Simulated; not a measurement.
## LiGeF3 (model cell, started as cubic perovskite with Ge in the octahedra), mode at q = (0, 0, -0.5) of 295.6i cm⁻¹, pattern of space group no. 11: energy from the parent against largest atomic shift, fitted and tested on a withheld row

System: LiGeF3 (model cell, started as cubic perovskite with Ge in the octahedra), mode at q = (0, 0, -0.5) of 295.6i cm⁻¹, pattern of space group no. 11, 2 Li, 2 Ge and 6 F in the cell. Cell as run: a = 4.340, b = 4.340, c = 8.680 Å, angles 90.0, 90.0, 90.0°, 10 atoms. From the study “What LiGeF3 (model cell, started as cubic perovskite with Ge in the octahedra) distorts into”.

Method: DFT r2SCAN, scalar-relativistic, plane waves, PAW; PAW set soft_1. Settings shared by all rows: cutoff 500 eV. Each path keeps the symmetry of its pattern, so a lower phase may lie along a pattern not tried. The q mesh stands for a supercell only 8.7 Å across, so branches between the solved wavevectors are rough. The starting cell was built on a prototype and not taken from a measurement, so the phase need not exist.

Computed values, one withheld:

```csv
largest atomic shift (Å),energy from the parent (meV/atom)
0,0.00
0.04,-1.25
0.08,-4.85
0.14,-13.69
0.22,?
0.32,-36.56
0.45,8.48
```

**Question.** Fit the rows given and predict the energy from the parent at largest atomic shift = 0.22 Å.

**Law.** Measured from the parent, where it is zero, the energy is expanded in even powers of the amplitude, as for a mode whose two signs are alike. In symbols, E = c2 u² + c4 u⁴ + c6 u⁶, with energy from the parent in meV/atom.

**Fit.** Least squares on 5 rows gives c2 = -781.499, c4 = 4226.25 and c6 = -791.105.

```csv
largest atomic shift (Å),computed,fit,computed − fit
0.04,-1.25,-1.240,-0.010
0.08,-4.85,-4.829,-0.021
0.14,-13.69,-13.700,0.010
0.32,-36.56,-36.559,-0.001
0.45,8.48,8.480,0.000
```

The quadratic term is negative, so the parent is unstable along this mode; the fit's minimum lies at u = 0.308 Å, 36.8 meV/atom down.

**Prediction.** At largest atomic shift = 0.22 Å the law predicts -28.014 meV/atom. The computed value is -27.85 meV/atom, 0.164 above the prediction (0.6 % of it). The row lies between fitted rows, so this is an interpolation. The miss is 14 times the rms residual of the fit, 0.011.

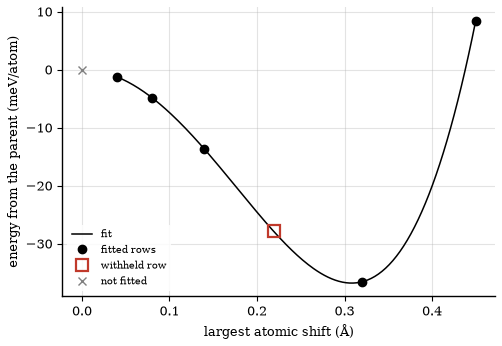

The rows, the fitted law and the withheld row.

Measured cost of this study's runs, whether or not they are used above (r2SCAN, LiGeF3, cutoff 500 eV), all on 8 threads of AMD EPYC 7B13 (Zen 3), shared host:

| run | atoms | k-mesh | q-mesh | runs | wall time |
| --- | --- | --- | --- | --- | --- |
| SCF | 5 | 4×4×4 | – | 1 | 1.9 s |
| cell relaxation | 5 | 6×6×6 | – | 3 | 3.6 to 9.8 s each |
| cell relaxation | 5 | 8×8×8 | – | 1 | 2.7 s |
| DFPT phonons | 5 | 8×8×8 | – | 1 | 99 s |
| cell relaxation | 5 | 12×12×12 | – | 5 | 4.5 s to 5 min each |
| DFPT phonons | 5 | 12×12×12 | – | 1 | 3.5 min |
| DFPT phonons | 5 | 12×12×12 | 2×2×2 | 1 | 10 min |
| SCF | 5 | 12×12×12 | – | 22 | 2.4 to 38 s each |
| cell relaxation | 5 | 6×6×4 | – | 1 | 8.5 s |
| DFPT phonons | 5 | 6×6×4 | – | 1 | 2.9 min |
| DFPT phonons | 5 | 6×6×6 | – | 2 | 1.9 to 3.4 min each |
| SCF | 10 | 6×6×4 | – | 23 | 3.4 to 6 s each |
| cell relaxation | 10 | 6×6×4 | – | 3 | 8.3 to 96 s each |
| cell relaxation | 10 | 4×6×4 | – | 1 | 13 s |

[Logs are printed without paths, hosts, clocks, repeated set-up lines and the standing remarks that a program may print on its own settings, such as how far it seeks lower states.]

[Hosts, paths, dates, database ids (printed as entryN), source tags and the programs' standing remarks are cut or masked in the printed files.]
